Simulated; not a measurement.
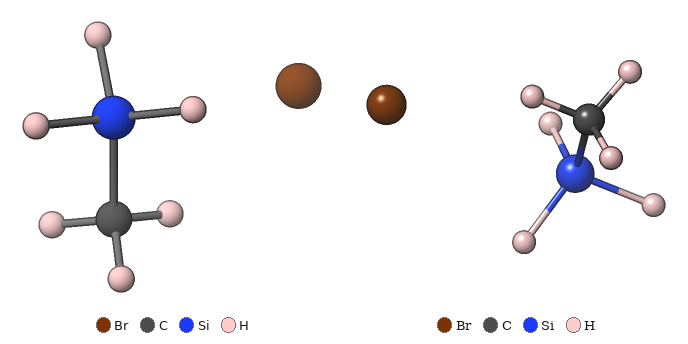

The same structure drawn twice, from different directions.

Charge −1, singlet. The computed structure is the end point of a PBE-D4/def2-SVPD optimisation. No frequency run is at hand to confirm it as a minimum.

Description:

The species is CH6BrSi(-). SMILES: `C[SiH3].[Br-]`. Judged by distances it falls into 2 fragments: Br, CH6Si. It has no ring. Among its groups: Si–H bond. The point group is Cs. Coordination: 1 C tetrahedral; 1 Si tetrahedral.

Time and hardware: the calculation behind this (9 atoms in its input) took 19 s of wall time on 4 threads of Arm Neoverse V2. The host was shared, and the program was a development build.
